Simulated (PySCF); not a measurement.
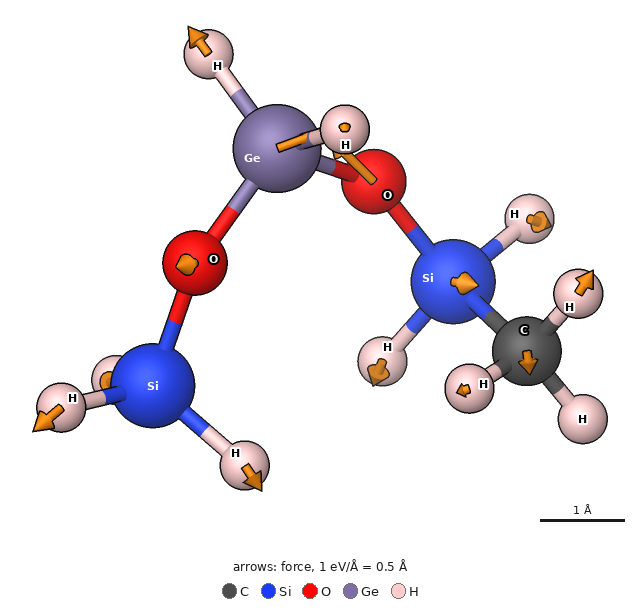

Starting geometry of CH10GeO2Si2 with the computed forces as orange arrows. The picture is a ball-and-stick view, seen from a free direction.

The start comes from GFN2-xTB. Its atoms were then displaced at random by about 0.01 Å.

Theory: PBE0-D3(BJ)/def2-SVP geometry optimisation, gas phase in PySCF 2.14.0, density-fitted response routines. 

What follows when this structure is relaxed?

Answer. It isn't relaxed: the largest force vector, on the Ge atom, is 1.74 eV/Å. The final displacements have little in common with the starting forces (cosine between the two patterns 0.00). After 20 geometry steps the energy has fallen by 8.11 kcal/mol. The atom that moves furthest after the best rigid fit is an H atom (0.90 Å). Largest moves by element: H 0.90 Å, O 0.48 Å, C 0.14 Å, Ge 0.10 Å, Si 0.10 Å. Some distances before and after: Ge–O 1.704 → 1.773 Å, O–Si 1.621 → 1.669 Å, Ge–H 1.487 → 1.533 Å, H–Si 1.452 → 1.497 Å. Bond angles that change, for instance: Ge–O–Si 148.3° → 134.9°, Si–O–Ge 142.6° → 135.5°, O–Si–H 101.8° → 108.4°. Among other motions, groups turn about Ge–O by about 45°. The run took 11 min on 1 thread of Intel(R) Xeon(R) Processor @ 2.50GHz (shared host).
